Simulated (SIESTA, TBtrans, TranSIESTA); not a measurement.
# Green-function transport: 4 layers of NaF(001) between Nb(100) leads, part 2 of 4

How does 4 layers of NaF(001) between Nb(100) leads carry current as the voltage rises? The current runs along the third cell vector; the first and last atoms are layers of the leads.

SIESTA 5.4.2, TranSIESTA 5.4.2 and TBtrans 5.4.2; PBEsol, numerical atomic orbitals (SZP), PseudoDojo norm-conserving files converted to PSML; Green functions with half-infinite leads (the session's first sound run).

So far. Step 2 (The electrode): SIESTA lists orbital radii in bohr. The longest on the lead's atoms, 7.91 bohr, is 4.18 Å, so two such orbitals overlap up to 8.37 Å; the nearest atoms of layers two apart are 8.63 Å apart. The projectors of the pseudopotentials let the Hamiltonian reach a little farther than the overlap.

**3. Self-consistent junction, 0 V**

This step: PBEsol, numerical atomic orbitals (SZP), PseudoDojo norm-conserving files converted to PSML; open system by non-equilibrium Green functions (TranSIESTA 5.4.2).

Now the junction itself. A periodic cycle gives a start, then the density is found from Green functions with open boundaries, summed on a complex contour that starts below the deepest valence shell.

DEV.fdf

```
SystemLabel DEV
NumberOfAtoms 20
NumberOfSpecies 3
%block ChemicalSpeciesLabel
  1 41 Nb
  2 9 F
  3 11 Na
%endblock ChemicalSpeciesLabel
LatticeConstant 1.0 Ang
%block LatticeVectors
  3.320000 0.000000 0.000000
  0.000000 3.320000 0.000000
  0.000000 0.000000 30.160000
%endblock LatticeVectors
AtomicCoordinatesFormat Ang
%block AtomicCoordinatesAndAtomicSpecies
  0.000000 0.000000 0.830000 1
  1.660000 1.660000 2.490000 1
  0.000000 0.000000 4.150000 1
  1.660000 1.660000 5.810000 1
  0.000000 0.000000 7.470000 1
  1.660000 1.660000 9.130000 1
  1.660000 1.660000 11.630000 2
  0.000000 0.000000 11.630000 3
  0.000000 0.000000 13.930000 2
  1.660000 1.660000 13.930000 3
  1.660000 1.660000 16.230000 2
  0.000000 0.000000 16.230000 3
  0.000000 0.000000 18.530000 2
  1.660000 1.660000 18.530000 3
  0.000000 0.000000 21.030000 1
  1.660000 1.660000 22.690000 1
  0.000000 0.000000 24.350000 1
  1.660000 1.660000 26.010000 1
  0.000000 0.000000 27.670000 1
  1.660000 1.660000 29.330000 1
%endblock AtomicCoordinatesAndAtomicSpecies
XC.Functional GGA
XC.Authors PBEsol
PAO.BasisSize SZP
PAO.EnergyShift 0.01 Ry
PAO.SplitNorm 0.15
Mesh.Cutoff 300 Ry
ElectronicTemperature 300 K
Spin non-polarized
MaxSCFIterations 200
SCF.MustConverge true
SCF.DM.Tolerance 0.002
SCF.H.Tolerance 0.03 eV
TS.SCF.DM.Tolerance 0.0001
TS.SCF.H.Tolerance 2.205e-04 Ry
SCF.Mixer.Method Pulay
SCF.Mixer.Weight 0.05
SCF.Mixer.History 10
WriteMullikenPop 1
%block kgrid.MonkhorstPack
  8 0 0 0.0
  0 8 0 0.0
  0 0 2 0.0
%endblock kgrid.MonkhorstPack
%block TS.Elecs
  Left
  Right
%endblock TS.Elecs
%block TS.Elec.Left
  HS ELEC.TSHS
  DM-init bulk
  chemical-potential Left
  semi-inf-direction -A3
  electrode-position 1
  bulk true
  Eta 0.0001 eV
  Out-of-core true
  tbt.Out-of-core false
%endblock TS.Elec.Left
%block TS.Elec.Right
  HS ELEC.TSHS
  DM-init bulk
  chemical-potential Right
  semi-inf-direction +A3
  electrode-position end -1
  bulk true
  Eta 0.0001 eV
  Out-of-core true
  tbt.Out-of-core false
%endblock TS.Elec.Right
%block TS.ChemPots
  Left
  Right
%endblock TS.ChemPots
%block TS.ChemPot.Left
  mu V/2
  contour.eq
    begin
      C-Left
      T-Left
    end
%endblock TS.ChemPot.Left
%block TS.Contour.C-Left
  part circle
  from -80.0 eV + V/2 to -10 kT + V/2
  points 40
  method g-legendre
%endblock TS.Contour.C-Left
%block TS.Contour.T-Left
  part tail
  from prev to inf
  points 10
  method g-fermi
%endblock TS.Contour.T-Left
%block TS.ChemPot.Right
  mu -V/2
  contour.eq
    begin
      C-Right
      T-Right
    end
%endblock TS.ChemPot.Right
%block TS.Contour.C-Right
  part circle
  from -80.0 eV - V/2 to -10 kT - V/2
  points 40
  method g-legendre
%endblock TS.Contour.C-Right
%block TS.Contour.T-Right
  part tail
  from prev to inf
  points 10
  method g-fermi
%endblock TS.Contour.T-Right
TS.Elecs.Neglect.Principal true
TS.Contours.Eq.Pole 2.5 eV
%block TS.Contours.nEq
  neq
%endblock TS.Contours.nEq
%block TS.Contour.nEq.neq
  part line
  from -|V|/2 - 5 kT to |V|/2 + 5 kT
  delta 0.02 eV
  method mid-rule
%endblock TS.Contour.nEq.neq
Diag.ParallelOverK true
SaveElectrostaticPotential true
DM.UseSaveDM true
SolutionMethod transiesta
TS.Voltage 0 eV
TS.SCF.dQ.Converge false
TS.Contours.nEq.Eta 0.005 eV
```

Started as:

```
> OMP_NUM_THREADS=1 mpirun -n 4 siesta DEV.fdf > main.scf0.out
```

The program printed:

```text
[set-up: chosen lines alone; mixer, timer, moment and ruler lines and repeats of a warning are left out throughout]
                           *  WELCOME TO SIESTA  *
reinit: Reading from file DEV.fdf
reinit: System Label: DEV
Semicore shell(s) with  8 electrons included in the valence for Nb
Semicore shell(s) with  8 electrons included in the valence for Na
# WARNING: This information might be incomplete!
siesta: System type = bulk
initatomlists: Number of atoms, orbitals, and projectors:     20   224   300
redata: Spin configuration                          = none
redata: Mesh Cutoff                                 =   300.0000 Ry
redata: Max. number of SCF Iter                     =      200
Total number of electrons:   220.000000
siesta: k-grid: Number of k-points = 77
Electrode: Left has very few k-points in the semi-infinite direction, at least 20 is recommended.
ts: Voltage                                         =    0.0000 Volts
ts: Electronic temperature                          =  300.000000 K
ts: Solution method                                 =    BTD
ts:           >> Electrodes <<
ts: >> Left
ts:   Semi-infinite direction for electrode         = negative wrt. E3
ts:   Chemical shift                                =    0.000000 eV
ts:   Electronic temperature                        =  300.000000 K
ts:   Bulk H, S in electrode region                 =    T
ts: >> Right
ts:   Semi-infinite direction for electrode         = positive wrt. E3
ts:   Chemical shift                                =    0.000000 eV
ts:   Electronic temperature                        =  300.000000 K
ts:   Bulk H, S in electrode region                 =    T
ts:            >> Residual contour <<
ts:    Number of poles                              =   16
ts:          >> Equilibrium contour <<
 Left principal cell is perfect!
 Right principal cell is perfect!
Attempting to read DM, EDM from TSDE file... Failed...
Attempting to read DM from file... Failed...
transiesta: Initialization run using siesta
InitMesh: MESH = 36 x 36 x 320 = 414720
InitMesh: Mesh cutoff (required, used) =   300.000   311.128 Ry
[...]
iscf     Eharris(eV)        E_KS(eV)     FreeEng(eV)     dDmax    Ef(eV) dHmax(eV)
   scf:    1   -27785.861256   -27910.086489   -27910.108594  0.520046 -2.987854 75.064717
   scf:    2   -23132.418111   -26488.495287   -26488.530516  0.682182 -4.526906488.067466
   scf:    3   -27944.109296   -27950.013589   -27950.041542  0.569081 -3.217679 10.042230
   scf:    4   -27951.220846   -27951.515398   -27951.542781  0.053683 -3.354768 19.913375
   scf:    5   -27958.280425   -27956.220588   -27956.241453  0.069338 -3.578836  6.670524
   scf:    6   -27944.923126   -27953.265814   -27953.295962  0.190480 -4.009334 33.451979
   scf:    7   -27956.436475   -27955.071138   -27955.101956  0.032146 -4.116798 27.943113
   scf:    8   -27934.411611   -27946.450457   -27946.477746  0.069374 -4.245498 39.527154
   scf:    9   -27951.060966   -27949.734858   -27949.762366  0.055475 -4.356458 37.894487
   scf:   10   -27953.965153   -27951.995943   -27952.024928  0.019950 -4.385224 32.582259
   scf:   11   -27961.936941   -27958.847838   -27958.885681  0.047209 -4.417593 10.408801
   scf:   12   -27959.316526   -27959.188202   -27959.226533  0.023916 -4.456158  5.126891
   scf:   13   -27958.229649   -27958.795615   -27958.833196  0.006941 -4.448331  9.406650
   scf:   14   -27958.077115   -27959.270577   -27959.317644  0.038594 -4.466939  5.356911
   scf:   15   -27953.800997   -27957.980987   -27958.016163  0.052182 -4.454988 14.273218
   scf:   16   -27958.865815   -27959.455889   -27959.501501  0.042432 -4.483264  2.397590
   scf:   17   -27957.341781   -27958.888180   -27958.926456  0.029297 -4.468415  9.206056
   scf:   18   -27959.704098   -27959.448595   -27959.490997  0.015799 -4.480579  2.812640
   scf:   19   -27959.461048   -27959.497395   -27959.541833  0.007638 -4.485377  0.710301
   scf:   20   -27959.488403   -27959.499122   -27959.542763  0.003748 -4.484497  0.721462
   scf:   21   -27959.498771   -27959.499095   -27959.542570  0.001335 -4.482805  0.679607
   scf:   22   -27959.494159   -27959.500426   -27959.544547  0.002356 -4.486712  0.393616
   scf:   23   -27959.502162   -27959.501504   -27959.545466  0.000729 -4.486586  0.141968
   scf:   24   -27959.492013   -27959.499054   -27959.542512  0.002148 -4.488625  0.660223
[... further lines left out ...]
ts-q:   114.793    50.787     1.218    50.787     1.209  0.737E-02
ts-scf:   19   -33539.347869   -33539.279871   -33539.279871  0.001081 -4.490169  0.648561
ts-q:   114.797    50.787     1.199    50.787     1.200 -0.172E-01
ts-scf:   20   -33538.190405   -33538.746402   -33538.746402  0.002213 -4.490169  0.224299
ts-q:   114.804    50.787     1.200    50.787     1.200 -0.869E-02
ts-scf:   21   -33538.840580   -33538.791047   -33538.791047  0.000999 -4.490169  0.099257
ts-q:   114.793    50.787     1.198    50.787     1.198 -0.249E-01
ts-scf:   22   -33538.309515   -33538.556275   -33538.556275  0.001104 -4.490169  0.260415
ts-q:   114.799    50.787     1.199    50.787     1.198 -0.168E-01
ts-scf:   23   -33538.682331   -33538.616782   -33538.616782  0.000648 -4.490169  0.128799
ts-q:   114.805    50.787     1.198    50.787     1.198 -0.109E-01
ts-scf:   24   -33538.549818   -33538.581653   -33538.581653  0.000541 -4.490169  0.014228
ts-q:   114.806    50.787     1.198    50.787     1.199 -0.995E-02
ts-scf:   25   -33538.579718   -33538.580418   -33538.580418  0.000118 -4.490169  0.009339
ts-q:   114.806    50.787     1.198    50.787     1.198 -0.101E-01
ts-scf:   26   -33538.571303   -33538.575895   -33538.575895  0.000298 -4.490169  0.012461
ts-q:   114.806    50.787     1.198    50.787     1.198 -0.112E-01
ts-scf:   27   -33538.572685   -33538.574601   -33538.574601  0.000342 -4.490169  0.005389
ts-q:   114.806    50.787     1.198    50.787     1.198 -0.114E-01
ts-scf:   28   -33538.592479   -33538.583623   -33538.583623  0.000203 -4.490169  0.009705
ts-q:   114.806    50.787     1.198    50.787     1.198 -0.116E-01
ts-scf:   29   -33538.564616   -33538.574161   -33538.574161  0.000138 -4.490169  0.005951
ts-q:   114.807    50.787     1.197    50.787     1.198 -0.116E-01
ts-scf:   30   -33538.570118   -33538.572132   -33538.572132  0.000038 -4.490169  0.002929
SCF Convergence by DM+H criterion
max |DM_out - DM_in|         :     0.0000380582
max |H_out - H_in|      (eV) :     0.0029293052
     Q(TS) - Q(dev)          :    -0.0115508898
SCF cycle converged after 30 iterations
[...]
siesta: E_KS(eV) =           -27959.0482
[...]
Max    1.278201    constrained
[...]
Max    1.278201    constrained
[...]
transiesta: Charge distribution, target =    220.00000
Total charge                  [Q]  :    219.98845
Device                        [D]  :    114.80652
Left                          [E1] :    50.78691
Left                 / device [C1] :     1.19747
Right                         [E2] :    50.78691
Right                / device [C2] :     1.19755
Other                         [O]  :      1.21309
Excess charge                [dQ]  : -1.15509E-02
[...]
siesta: Final energy (eV):
siesta:  Band Struct. =   -5970.396121
siesta:       Kinetic =   10717.985031
siesta:       Hartree =    6514.706999
siesta:         Edftu =       0.000000
siesta:       Eso     =       0.000000
siesta:    Ext. field =       0.000000
siesta:         Exch. =   -5158.464922
siesta:         Corr. =    -402.572134
siesta:     Bulk bias =       0.000000
siesta:   Exch.-corr. =   -5561.037055
siesta:  Ion-electron =  -24871.230667
siesta:       Ion-ion =  -14759.472545
siesta:       Ekinion =       0.000000
siesta: D3 dispersion =       0.000000
siesta:         Total =  -27959.048237
ts:         E-dN  =       0.000000
ts:     Band Stru =   -3113.588323
ts:       Kinetic =    6808.431201
ts:      Ion-elec =  -26541.200732
ts:         Total =  -33538.572132
siesta:         Fermi =      -4.490169
siesta: Atomic forces (eV/Ang):
siesta:      1   -0.000000   -0.000000   -0.008718
siesta:      2    0.000000    0.000000   -0.172785
siesta:      3   -0.000000    0.000000   -0.108436
siesta:      4    0.000000    0.000000    1.097635
siesta:      5   -0.000000   -0.000000    0.417117
siesta:      6    0.000000   -0.000000   -1.278201
siesta:      7    0.000000    0.000000   -0.286181
siesta:      8   -0.000000    0.000000   -0.445883
siesta:      9    0.000000   -0.000000    0.043420
siesta:     10   -0.000000    0.000000    0.062424
siesta:     11    0.000000   -0.000000   -0.043783
siesta:     12   -0.000000    0.000000   -0.061472
siesta:     13    0.000000    0.000000    0.285728
siesta:     14   -0.000000    0.000000    0.446399
siesta:     15    0.000000   -0.000000    1.277360
siesta:     16   -0.000000   -0.000000   -0.416016
siesta:     17    0.000000    0.000000   -1.097297
siesta:     18   -0.000000    0.000000    0.107760
siesta:     19    0.000000    0.000000    0.172477
siesta:     20   -0.000000   -0.000000    0.008450
siesta: ----------------------------------------
siesta:    Tot   -0.000000   -0.000000   -0.000000
[...]
WARNING: BASIS_ENTHALPY and BASIS_HARRIS_ENTHALPY files are deprecated. They will be removed in future releases.
[...]
Mulliken Atomic Populations:
Atom #   charge [q] valence [e]  Species
     1     0.000065   12.999935  Nb
     2     0.001928   12.998072  Nb
     3     0.008656   12.991344  Nb
     4    -0.002839   13.002839  Nb
     5     0.072401   12.927599  Nb
     6    -0.113605   13.113605  Nb
     7    -0.295584    7.295584  F
     8     0.370074    8.629926  Na
     9    -0.344206    7.344206  F
    10     0.308922    8.691078  Na
    11    -0.344206    7.344206  F
    12     0.308922    8.691078  Na
    13    -0.295589    7.295589  F
    14     0.370076    8.629924  Na
    15    -0.113605   13.113605  Nb
    16     0.072371   12.927629  Nb
    17    -0.002860   13.002860  Nb
    18     0.008638   12.991362  Nb
    19     0.001928   12.998072  Nb
    20     0.000065   12.999935  Nb
--------------------
 Total     0.011551
[...]
Job completed
Job completed
```

Elapsed: 2.3 min, on 4 MPI ranks of Arm Neoverse V2, shared host; peak memory 1 GiB.

Numbers from this step:

```yaml
orbitals: 224
excess_charge_of_the_open_region: -0.0116 e
```

The potential energy less E_F, planar mean oscillates, so the rows of the table below give means over windows of 2 Å about each position, cut where the curve ends. Its first 14 maxima inside the range that stand out by 2 % of the span (Å: eV): 1.7: -5.97, 3.3: -5.96, 5.0: -5.97, 6.6: -6.04, 8.2: -6.40, 10.6: 0.148, 12.7: -0.478, 15.1: -0.462, 17.3: -0.472, 19.6: 0.151, 21.9: -6.07, 23.6: -6.03, 25.2: -5.96, 26.9: -5.96. Its first 14 minima: 0.8: -24.0, 2.5: -23.9, 4.1: -24.0, 5.8: -23.9, 7.4: -23.9, 9.1: -24.4, 11.6: -13.6, 13.9: -13.9, 16.2: -13.9, 18.6: -13.6, 21.0: -24.4, 22.7: -23.9, 24.3: -23.9, 26.0: -24.0.

Electrostatic, planar mean. Table of potential energy less E_F, planar mean by z; means over each step:

```tsv
z (Å)	potential energy less E_F, planar mean (eV)
0	-15.5
2	-14.3
4	-12.9
6	-13.1
8	-14.7
10	-7.40
12	-5.29
14	-5.58
16	-5.54
18	-5.13
20	-5.72
22	-15.5
24	-13.7
26	-12.8
28	-13.5
30	-16.8
```

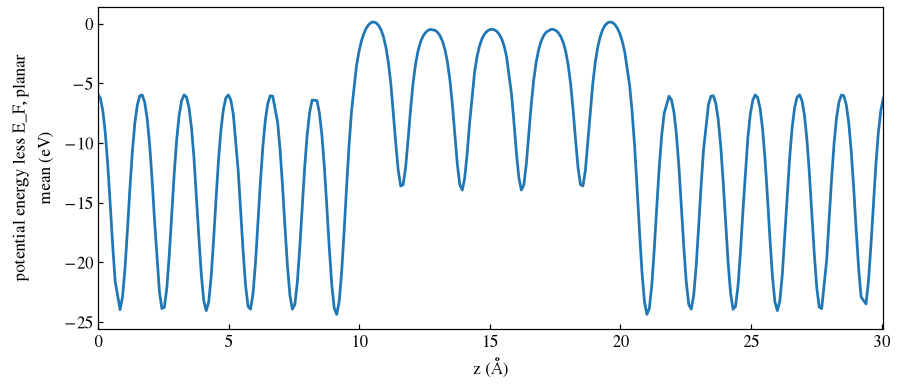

Potential energy less E_F, planar mean, plotted against z.

The open region is not held to a fixed charge; it ends 0.012 electron under neutrality, which is small. The largest force on an atom between the electrode layers and over 3 Å from them is 1.3 eV/Å, so this geometry lies well off its minimum at this level.

**4. Transmission at zero bias**

This step: PBEsol, numerical atomic orbitals (SZP), PseudoDojo norm-conserving files converted to PSML; open system by non-equilibrium Green functions (TBtrans 5.4.2).

T(E) comes from the Green function of the saved Hamiltonian with both leads attached, energy by energy.

TBT.fdf

```
TS.Voltage 0 eV
%block TBT.k
  16 0 0 0.0
  0 16 0 0.0
  0 0 1 0.0
%endblock TBT.k
%block TBT.Contour.line
  from -1.02 eV to 1.02 eV
  delta 0.04 eV
  method mid-rule
%endblock TBT.Contour.line
TBT.T.Bulk true
TBT.DOS.Gf true
TBT.T.Eig 0
TBT.Elecs.Eta 0.0001 eV
%include DEV.fdf
```

Started as:

```
> OMP_NUM_THREADS=1 mpirun -n 4 tbtrans TBT.fdf > main.tbt0.out
```

The program printed:

```text
[set-up: chosen lines alone; mixer, timer, moment and ruler lines and repeats of a warning are left out throughout]
                           *  WELCOME TO TBtrans  *
reinit: Reading from file TBT.fdf
reinit: System Label: DEV
tbt: Number of transport k-points = 130
tbt: Electronic temperature (reference)             =  300.0000 K
tbt: No applied bias
tbt:           >> Electrodes <<
tbt: >> Left
tbt:   Chemical shift                               =    0.000000 eV
tbt:   Electronic temperature                       =  300.000000 K
tbt:   Electrode self-energy imaginary Eta          =  0.1000E-03 eV
tbt: >> Right
tbt:   Chemical shift                               =    0.000000 eV
tbt:   Electronic temperature                       =  300.000000 K
tbt:   Electrode self-energy imaginary Eta          =  0.1000E-03 eV
ts:              >> TBtrans contour <<
 Left principal cell is perfect!
 Right principal cell is perfect!
Region (12): [A]-device
  [ 5 -- 16 ]
  [ 1 -- 4 ]
  [ 17 -- 20 ]
  [ 12 -- 16 ]
Region (3): [TRI] device region
tbt: [memory] sum of electrode and sparse: 4.795 MB
tbt: Estimated file size of DEV.TBT.nc: 5.750 MB
[...]
Currents (ensure entire Fermi function window):
Left -> Right, V [V] / I [A]:  0.00000     V /  0.00000     A
Left -> Right, V [V] / P [W]:  0.00000     V /  0.00000     W
```

The job ended after 29 s (4 MPI ranks; peak memory 0.18 GiB).

This step gave:

| Property | Result |
| --- | --- |
| transmission at the Fermi level | 0.003279 |
| open channels of the lead | 2.744 |
| conductance | 0.003846 G₀ |
| conductance per area | 2.70e12 S/m² |
| thermopower | -91.82 μV/K |

One spin. Transmission against energy, zero at the Fermi level:

```tsv
energy (eV)	transmission
-1.000	6.9e-5
-0.880	3.2e-4
-0.760	3.0e-4
-0.640	2.2e-4
-0.520	9.2e-5
-0.480	0.0305
-0.400	2.8e-4
-0.280	2.7e-4
-0.160	0.00229
-0.040	0.00207
0.000	0.00328
0.040	0.00466
0.160	0.0276
0.280	0.0165
0.400	0.00207
0.520	0.0433
0.640	0.0454
0.760	0.0424
0.880	0.0504
1.000	0.0891
```

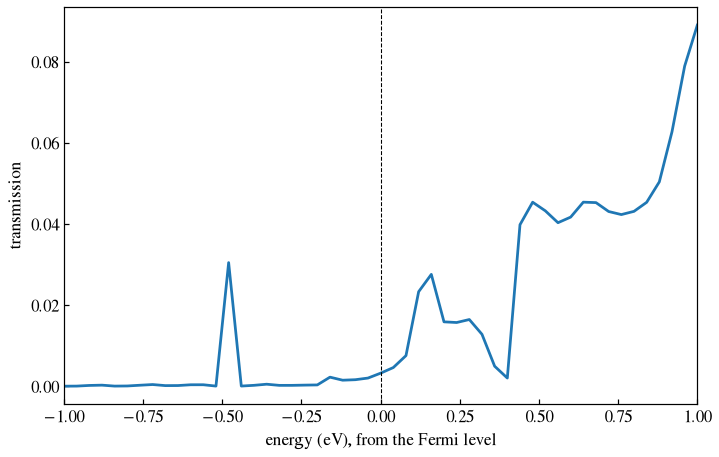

Transmission, plotted against energy.

At the mean Fermi level; k in fractions of b1, b2. Transmission by k, the first 40 of 130 rows:

```tsv
k1	k2	weight	t
-0.4375	0	0.007812	4.38e-4
-0.375	0	0.007812	2.22e-5
-0.3125	0	0.007812	2.23e-4
-0.25	0	0.007812	0.001171
-0.1875	0	0.007812	0.03778
-0.125	0	0.007812	0.007552
-0.0625	0	0.007812	1.73e-4
0	0	0.003906	3.44e-10
0.5	0	0.003906	3.52e-4
-0.4375	0.0625	0.007812	0.001327
-0.375	0.0625	0.007812	1.58e-4
-0.3125	0.0625	0.007812	2.96e-4
-0.25	0.0625	0.007812	1.18e-4
-0.1875	0.0625	0.007812	0.001203
-0.125	0.0625	0.007812	0.05714
-0.0625	0.0625	0.007812	0.03461
0	0.0625	0.007812	1.73e-4
0.0625	0.0625	0.007812	0.03461
0.125	0.0625	0.007812	0.05714
0.1875	0.0625	0.007812	0.001203
0.25	0.0625	0.007812	1.18e-4
0.3125	0.0625	0.007812	2.96e-4
0.375	0.0625	0.007812	1.58e-4
0.4375	0.0625	0.007812	0.001327
0.5	0.0625	0.007812	8.37e-4
-0.4375	0.125	0.007812	2.50e-4
-0.375	0.125	0.007812	9.62e-5
-0.3125	0.125	0.007812	1.06e-4
-0.25	0.125	0.007812	1.71e-5
-0.1875	0.125	0.007812	7.18e-6
-0.125	0.125	0.007812	0.004768
-0.0625	0.125	0.007812	0.05714
0	0.125	0.007812	0.007552
0.0625	0.125	0.007812	0.05714
0.125	0.125	0.007812	0.004768
0.1875	0.125	0.007812	7.18e-6
0.25	0.125	0.007812	1.71e-5
0.3125	0.125	0.007812	1.06e-4
0.375	0.125	0.007812	9.62e-5
0.4375	0.125	0.007812	2.50e-4
```

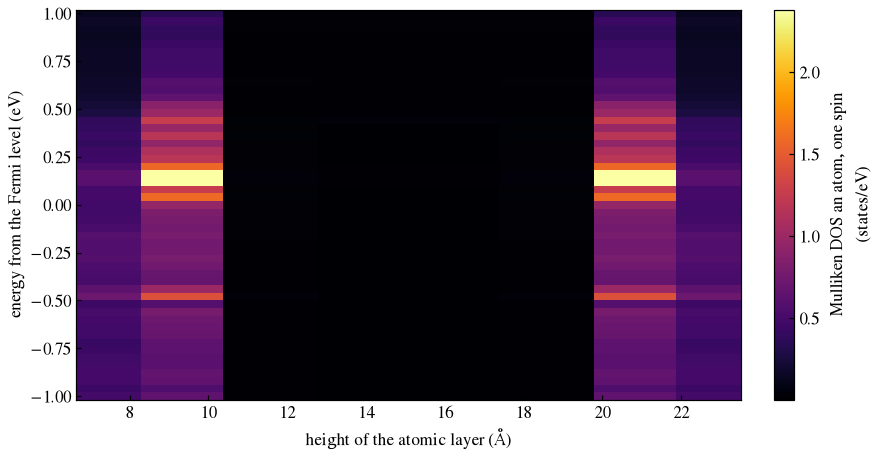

Mulliken DOS an atom, one spin over height of the atomic layer and energy from the Fermi level.

One spin. Open channels of the lead against energy, zero at the Fermi level:

```tsv
energy (eV)	open channels of the lead
-1.000	1.92
-0.880	1.98
-0.760	1.85
-0.640	1.92
-0.520	2.29
-0.400	2.71
-0.280	3.26
-0.160	3.24
-0.040	3.01
0.000	2.74
0.040	2.67
0.160	2.26
0.280	2.03
0.400	1.73
0.520	1.63
0.640	1.41
0.760	1.37
0.880	1.35
1.000	1.32
```

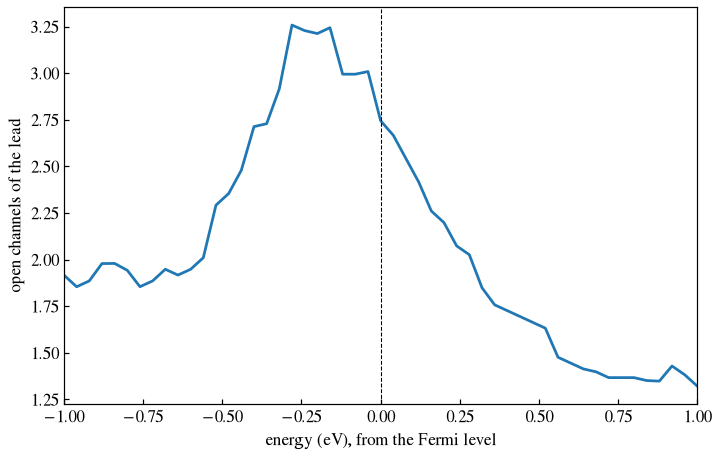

Open channels of the lead, plotted against energy.

One spin; device region. Density of states, device against energy, zero at the Fermi level; read off at these points:

```tsv
energy (eV)	density of states, device (states/eV)
-1.000	2.35
-0.840	2.27
-0.680	2.42
-0.520	2.15
-0.480	4.49
-0.400	2.46
-0.240	2.76
-0.080	2.64
0.000	2.98
0.040	4.32
0.080	3.65
0.160	6.44
0.240	3.43
0.360	3.37
0.400	2.89
0.440	3.61
0.520	2.40
0.680	1.44
0.840	1.29
1.000	1.19
```

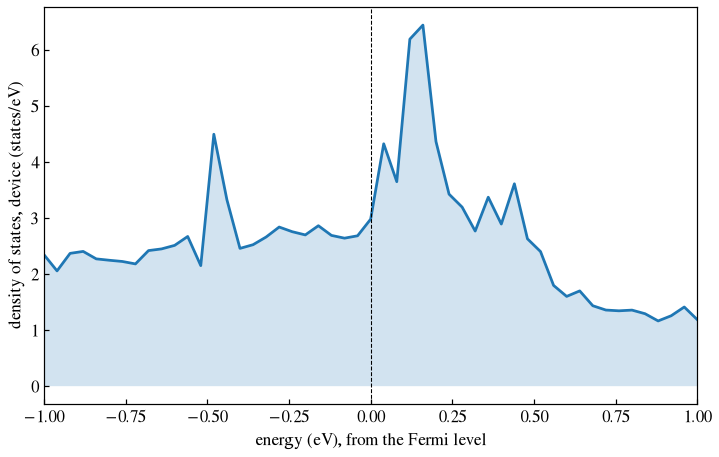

Density of states, device, plotted against energy.

The conductance is 0.00385 G0. That is a thermal mean; T at the Fermi level itself gives 0.00328 G0. The thermopower is negative, since T(E) rises through the Fermi level. By hand: With G0 = 2e²/h = 77.48 µS, G = 0.00385 × 77.48 µS = 0.298 µS, a resistance of 3.36 MΩ a cell. Mott's formula S = −(π²k²T/3e) d ln T/dE has the factor 7.33 µV/K × eV at 300 K; T(−0.05 eV) = 0.001967 and T(+0.05 eV) = 0.005395 give a slope of 10.1 per eV and S ≈ -73.9 µV/K, against -91.8 from the full integral. Per area that is a resistance of 0.370 Ω µm². The largest transmission lies at k = (-0.12, 0.06), 0.057.

(Continued in part 3 of 4.)

[Logs are printed without paths, hosts, clocks, repeated set-up lines and the standing remarks that a program may print on its own settings, such as how far it seeks lower states.]

[Hosts, paths, dates, database ids (printed as entryN), source tags and the programs' standing remarks are cut or masked in the printed files.]

[The hand estimate by Mott's formula is printed only where it lies within 25 % of the full integral.]
